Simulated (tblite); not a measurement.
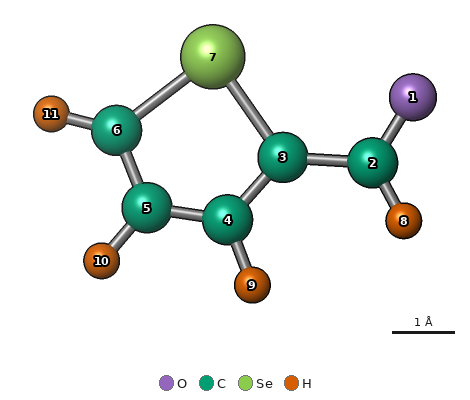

**Figure 1.** The structure as given in the input (ball-and-stick view, seen on its broad side; atoms are numbered from 1 in the order of the input).

**C5H4OSe: geometry relaxation**

System: C5H4OSe, SMILES O=Cc1ccc[se]1.
Method: GFN2-xTB geometry optimisation, gas phase (tblite 0.8.0).

## The input
```
{"job": {"xc": "GFN2-xTB", "basis": "xTB", "kind": "relax"}, "charge": 0, "multiplicity": 1}
O      2.854500     1.193800    -0.606600
C      2.242500     0.209200    -0.139600
C      0.777200     0.261200    -0.134100
C     -0.084000    -0.682200     0.315800
C     -1.404900    -0.527800     0.273200
C     -1.959300     0.601100    -0.260600
Se    -0.441200     1.722100    -0.809400
H      2.794000    -0.631500     0.263100
H      0.368900    -1.636600     0.763900
H     -2.108400    -1.328800     0.657800
H     -3.034000     0.822200    -0.349300
```

The first line tells a small driver script what to run in tblite; the rest is the geometry in Å.

Hardware: 1 CPU thread, shared host.

Launched with:
```bash
OMP_NUM_THREADS=1 python <driver script> task.json out
```

## What the program printed
```
step      E/eV     max force
  0    -541.45012    5.072
  1    -541.83718    3.369
  2    -541.97564    1.510
  3    -542.08417    0.950
  4    -542.17475    0.958
  5    -542.24540    0.786
  6    -542.28690    0.589
  7    -542.31465    0.495
  8    -542.32515    0.343
  9    -542.33254    0.236
 10    -542.33645    0.204
 11    -542.34034    0.217
 12    -542.34325    0.226
 13    -542.34549    0.167
 14    -542.34719    0.141
 15    -542.34892    0.143
 16    -542.35103    0.163
 17    -542.35340    0.160
 18    -542.35587    0.188
 19    -542.35849    0.189
 20    -542.36090    0.162
 21    -542.36253    0.106
 22    -542.36343    0.088
 23    -542.36393    0.067
 24    -542.36425    0.046
 25    -542.36446    0.032
 26    -542.36457    0.026
 27    -542.36462    0.020
 28    -542.36464    0.015
 29    -542.36465    0.008
 30    -542.36465    0.003
 31    -542.36465    0.002
```

## Trajectory as extended XYZ (Å, eV, eV/Å), 10 of the 12 frames kept, from step=0 to step=31
```
11
Properties=species:S:1:pos:R:3:forces:R:3 step=0 energy=-541.45012
O     2.8545    1.1938   -0.6066   -0.6920  -2.0390   0.9200
C     2.2425    0.2092   -0.1396   -0.2890   3.6630  -1.5920
C     0.7772    0.2612   -0.1341   -0.5920   0.7960  -0.4470
C    -0.0840   -0.6822    0.3158    3.9130  -2.9140   1.3870
C    -1.4049   -0.5278    0.2732   -4.9310  -0.7970   0.3810
C    -1.9593    0.6011   -0.2606    1.5320   0.6830  -0.3080
Se   -0.4412    1.7221   -0.8094    0.0290  -1.1800   0.5530
H     2.7940   -0.6315    0.2631   -0.2450  -0.4210   0.1660
H     0.3689   -1.6366    0.7639   -0.6730   1.2580  -0.6050
H    -2.1084   -1.3288    0.6578    0.9070   0.8730  -0.4070
H    -3.0340    0.8222   -0.3493    1.0420   0.0780  -0.0470
11
Properties=species:S:1:pos:R:3:forces:R:3 step=2 energy=-541.97564
O     2.8647    1.1866   -0.6045   -0.3880  -0.7700   0.3450
C     2.2177    0.2510   -0.1558    0.2840   1.3670  -0.5760
C     0.7555    0.2730   -0.1412   -0.6270   0.0770  -0.0680
C    -0.0378   -0.7247    0.3371   -1.2570   0.0590   0.0470
C    -1.4662   -0.5411    0.2785    1.1380  -0.1880   0.0150
C    -1.9275    0.6139   -0.2663    0.6410   0.0330  -0.0030
Se   -0.4393    1.6927   -0.7957    0.1660  -0.6970   0.3220
H     2.7809   -0.6349    0.2639   -0.8660   0.3590  -0.1860
H     0.3610   -1.6214    0.7564    0.1930  -0.3340   0.1480
H    -2.0983   -1.3183    0.6530   -0.2840  -0.1560   0.0840
H    -3.0053    0.8260   -0.3514    0.9990   0.2520  -0.1290
11
Properties=species:S:1:pos:R:3:forces:R:3 step=5 energy=-542.24540
O     2.8742    1.1919   -0.6091   -0.4320   0.2400  -0.0900
C     2.1732    0.3107   -0.1769   -0.2040  -0.2330   0.0550
C     0.7030    0.2773   -0.1461    0.5560  -0.2160   0.1360
C    -0.0669   -0.7506    0.3548    0.4970  -0.0980   0.0040
C    -1.4464   -0.5703    0.2866   -0.0660  -0.1620   0.1060
C    -1.8524    0.6104   -0.2636   -0.0680  -0.3470   0.1530
Se   -0.4189    1.6327   -0.7682    0.2120   0.6820  -0.3290
H     2.6803   -0.5972    0.2448   -0.5450   0.1040  -0.0250
H     0.3712   -1.6387    0.7639    0.1290  -0.1870   0.0970
H    -2.1162   -1.3203    0.6548   -0.2470  -0.1020   0.0430
H    -2.8958    0.8568   -0.3670    0.1690   0.3190  -0.1500
11
Properties=species:S:1:pos:R:3:forces:R:3 step=11 energy=-542.34034
O     2.7962    1.2320   -0.6257   -0.1060  -0.0880   0.0380
C     2.1408    0.3182   -0.1838   -0.0580  -0.0070   0.0240
C     0.7009    0.2640   -0.1366    0.0500  -0.1360   0.0480
C    -0.0422   -0.7807    0.3661   -0.0380  -0.0350   0.0330
C    -1.4304   -0.5945    0.3001   -0.1010   0.0340  -0.0280
C    -1.8132    0.5937   -0.2575    0.0110  -0.0120   0.0110
Se   -0.3888    1.6486   -0.7767    0.0630  -0.0650   0.0310
H     2.6035   -0.5988    0.2473    0.0910   0.1740  -0.0920
H     0.4082   -1.6704    0.7800   -0.0060   0.0880  -0.0420
H    -2.1383   -1.3261    0.6563    0.0380   0.0370  -0.0180
H    -2.8313    0.9167   -0.3953    0.0560   0.0110  -0.0050
11
Properties=species:S:1:pos:R:3:forces:R:3 step=14 energy=-542.34719
O     2.7642    1.2376   -0.6282    0.0340   0.0750  -0.0340
C     2.1309    0.3129   -0.1800    0.0260   0.0030  -0.0070
C     0.6979    0.2478   -0.1300   -0.0080  -0.0050   0.0050
C    -0.0491   -0.7892    0.3711   -0.0230  -0.0030   0.0030
C    -1.4346   -0.5918    0.2983   -0.0060  -0.0640   0.0260
C    -1.8078    0.5971   -0.2590    0.0070   0.0130  -0.0030
Se   -0.3760    1.6387   -0.7722    0.0790   0.0520  -0.0270
H     2.6180   -0.5891    0.2418    0.1000   0.0420  -0.0210
H     0.4178   -1.6682    0.7793   -0.0700  -0.0720   0.0370
H    -2.1358   -1.3226    0.6541   -0.1280  -0.0530   0.0270
H    -2.8202    0.9294   -0.4012   -0.0100   0.0110  -0.0050
11
Properties=species:S:1:pos:R:3:forces:R:3 step=16 energy=-542.35103
O     2.7480    1.2446   -0.6313    0.0010   0.1040  -0.0440
C     2.1282    0.3116   -0.1789    0.0970   0.0800  -0.0550
C     0.6974    0.2364   -0.1251   -0.0090   0.0550  -0.0130
C    -0.0553   -0.7954    0.3751    0.0020  -0.0210  -0.0040
C    -1.4405   -0.5945    0.2987   -0.0100  -0.0160   0.0180
C    -1.8033    0.5987   -0.2594    0.0120   0.0230  -0.0150
Se   -0.3609    1.6369   -0.7716   -0.0530  -0.0450   0.0210
H     2.6375   -0.5760    0.2348    0.0860  -0.0810   0.0410
H     0.4152   -1.6719    0.7815   -0.0860  -0.1230   0.0630
H    -2.1460   -1.3248    0.6551   -0.0740   0.0230  -0.0120
H    -2.8147    0.9371   -0.4048    0.0330   0.0010  -0.0010
11
Properties=species:S:1:pos:R:3:forces:R:3 step=19 energy=-542.35849
O     2.7155    1.2732   -0.6438   -0.0500  -0.0140   0.0060
C     2.1351    0.3172   -0.1828    0.0250   0.0230  -0.0070
C     0.7005    0.2164   -0.1151    0.0840  -0.0680   0.0340
C    -0.0656   -0.8114    0.3827    0.0620  -0.0230   0.0010
C    -1.4524   -0.5999    0.3011    0.0570   0.0480  -0.0100
C    -1.7933    0.6010   -0.2604   -0.0230  -0.0430   0.0140
Se   -0.3397    1.6270   -0.7674   -0.1020  -0.0920   0.0460
H     2.6864   -0.5554    0.2239   -0.0540   0.0490  -0.0240
H     0.3939   -1.6955    0.7942   -0.1120  -0.0230   0.0130
H    -2.1759   -1.3228    0.6538    0.0910   0.1490  -0.0730
H    -2.7991    0.9528   -0.4122    0.0220  -0.0050   0.0020
11
Properties=species:S:1:pos:R:3:forces:R:3 step=25 energy=-542.36446
O     2.6833    1.2961   -0.6540   -0.0090   0.0170  -0.0060
C     2.1379    0.3233   -0.1853    0.0130   0.0130  -0.0110
C     0.7089    0.1935   -0.1042   -0.0080   0.0100  -0.0010
C    -0.0663   -0.8280    0.3903   -0.0130  -0.0010   0.0000
C    -1.4489   -0.5974    0.3006   -0.0190   0.0140  -0.0060
C    -1.7866    0.6017   -0.2614    0.0230   0.0200  -0.0100
Se   -0.3256    1.6111   -0.7599   -0.0030   0.0090  -0.0040
H     2.7165   -0.5311    0.2110   -0.0010  -0.0280   0.0150
H     0.3598   -1.7240    0.8088   -0.0110  -0.0130   0.0050
H    -2.1849   -1.3043    0.6447    0.0120  -0.0140   0.0080
H    -2.7887    0.9617   -0.4166    0.0160  -0.0260   0.0110
11
Properties=species:S:1:pos:R:3:forces:R:3 step=28 energy=-542.36464
O     2.6831    1.2971   -0.6544   -0.0050   0.0000   0.0000
C     2.1382    0.3239   -0.1858    0.0000  -0.0040   0.0020
C     0.7087    0.1940   -0.1042    0.0060  -0.0030   0.0020
C    -0.0665   -0.8279    0.3903    0.0000   0.0060  -0.0030
C    -1.4488   -0.5962    0.3000    0.0020  -0.0030   0.0020
C    -1.7852    0.6032   -0.2621    0.0010  -0.0050   0.0020
Se   -0.3249    1.6125   -0.7605    0.0020  -0.0010   0.0010
H     2.7151   -0.5324    0.2117   -0.0020   0.0010  -0.0010
H     0.3572   -1.7255    0.8094   -0.0090   0.0110  -0.0060
H    -2.1829   -1.3048    0.6451    0.0020   0.0000   0.0010
H    -2.7886    0.9588   -0.4155    0.0050  -0.0020   0.0000
11
Properties=species:S:1:pos:R:3:forces:R:3 step=31 energy=-542.36465
O     2.6824    1.2973   -0.6545    0.0000  -0.0010   0.0000
C     2.1382    0.3237   -0.1857    0.0000   0.0000   0.0000
C     0.7090    0.1938   -0.1040   -0.0010   0.0020  -0.0010
C    -0.0667   -0.8277    0.3902    0.0010   0.0000   0.0000
C    -1.4488   -0.5962    0.3001    0.0000   0.0000   0.0000
C    -1.7849    0.6030   -0.2621    0.0000   0.0000   0.0000
Se   -0.3245    1.6124   -0.7604    0.0000   0.0000   0.0000
H     2.7153   -0.5323    0.2116    0.0010   0.0000   0.0000
H     0.3564   -1.7252    0.8091   -0.0010  -0.0010   0.0000
H    -2.1828   -1.3049    0.6453    0.0000  -0.0010   0.0010
H    -2.7881    0.9586   -0.4155    0.0000   0.0010  -0.0010
```

## Summary

| quantity | value |
| --- | --- |
| outcome | converged |
| total energy | −542.3647 eV |
| peak memory | 0.18 GiB |

Timing: the GFN2-xTB geometry optimisation behind this (11 atoms in its input) took 0.14 s on one thread of Intel Xeon 6975P-C. The machine was shared with other jobs.
